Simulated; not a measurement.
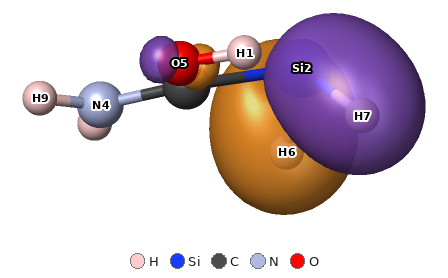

CH5NOSi. The HOMO−1 at ±0.15 Å⁻³ᐟ² (orange and purple are the two phases), seen from one side.

The product side of a reaction path; geometry: PBE0-D4/def2-TZVP.

Method: RKS PBE0-D4/def2-TZVPP.

The calculation's input:

```
crystal:
  periodic: [false, false, false]
  atoms:
    - {symbol: H, position_ang: [-1.774396, -0.247811, -0.931683]}
    - {symbol: Si, position_ang: [0.902026, -0.672241, -1.220478]}
    - {symbol: C, position_ang: [-0.255749, -0.082716, 0.146840]}
    - {symbol: N, position_ang: [0.081489, 0.179343, 1.400108]}
    - {symbol: O, position_ang: [-1.578057, -0.090435, -0.000104]}
    - {symbol: H, position_ang: [2.028969, 0.275562, -0.883440]}
    - {symbol: H, position_ang: [0.162774, 0.122003, -2.279412]}
    - {symbol: H, position_ang: [1.051760, 0.227907, 1.651427]}
    - {symbol: H, position_ang: [-0.618814, 0.288488, 2.116740]}
basis:
  gaussian: {orbitals: def2-TZVPP}
hamiltonian: {xc: pbe0, dispersion: d4}
output: {orbitals: {seedname: orbitals}}
```

Launched as:

```sh
dft run in.yaml --threads 4 --pin off --events-out ev --progress --plain --max-ram 9574MiB
```

Question: Where does this orbital lie, and at what energy?

Answer: It lies mainly on Si2 (about 40 %), H6 (about 30 %) and H7 (about 25 %). Its energy is −8.64 eV.

The PBE0-D4/def2-TZVPP run behind this (9 atoms in its input) took 1.8 s of wall time on 4 threads of Arm Neoverse V2. The host was shared, and the program was a development build.
